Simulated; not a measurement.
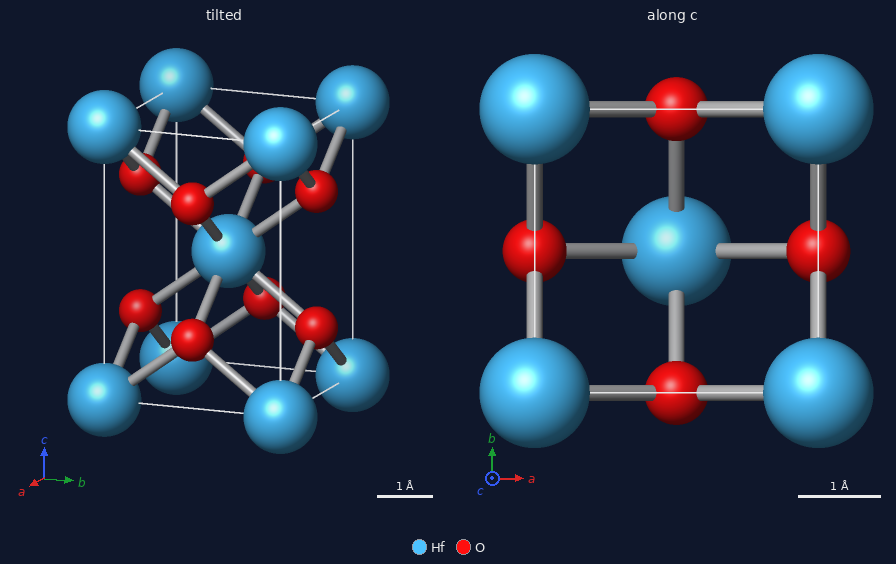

Ball-and-stick drawing of the structure, looking slightly off an axis and along the c axis. The edges of the conventional unit cell are marked.

HfO2, space group I4/mmm (No. 139), a = 3.47 Å, b = 3.47 Å, c = 5.12 Å, α = 90.00°, β = 90.00°, γ = 90.00°.

Run with an electronic-structure code, DFT, r2SCAN, plane waves, PAW and these settings: wavefunction cutoff 500 eV, k-points about 0.27 Å⁻¹ apart, no spin polarisation.

### How large a gap does the method give, if there is one?

An insulator at this level, with a gap of 4.01 eV, indirect; the smallest direct gap is 4.16 eV.

### How strongly do the electrons screen (ε∞)?

ε∞ averages 4.9.

The starting point was a structure type filled with these elements by a generator (whether the compound takes this form wasn't checked). The cell was then strained or its atoms displaced on purpose. It was run through an electronic-structure code as a DFT input.

Run time: the run behind this (3 atoms in its input) took 46 s (wall time) on 2 threads of AMD EPYC 7R13 (Zen 3), with a peak memory of 1.1 GiB. The host was shared with other jobs. The program was a development build.
